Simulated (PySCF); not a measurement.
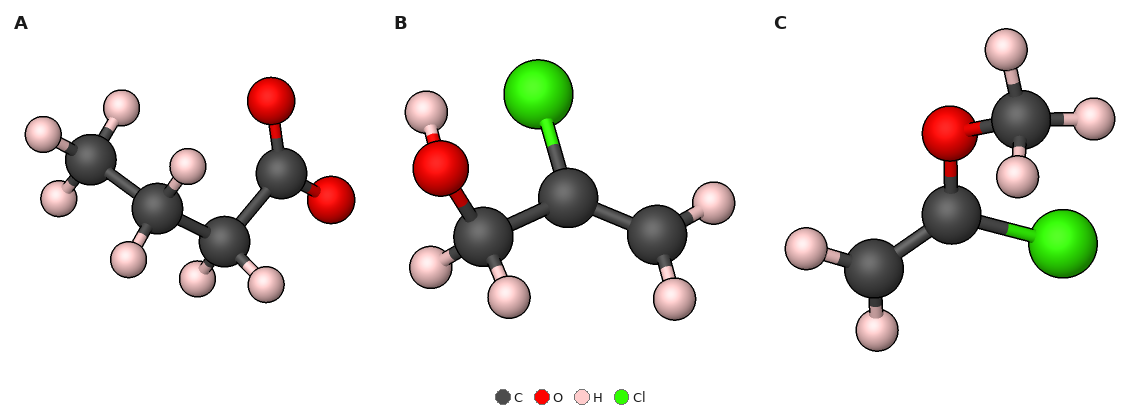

The picture comes from a calculation with PySCF.

Which panel belongs to which SMILES?
(1) C=C(Cl)CO
(2) C=C(Cl)OC
(3) CCCC(=O)[O-]

Answer. A is (3), B is (1), C is (2).

Run times: 3 timed runs behind this (inputs of 10 to 13 atoms) needed 12 to 62 s of wall time each, on one thread (processor not recorded).
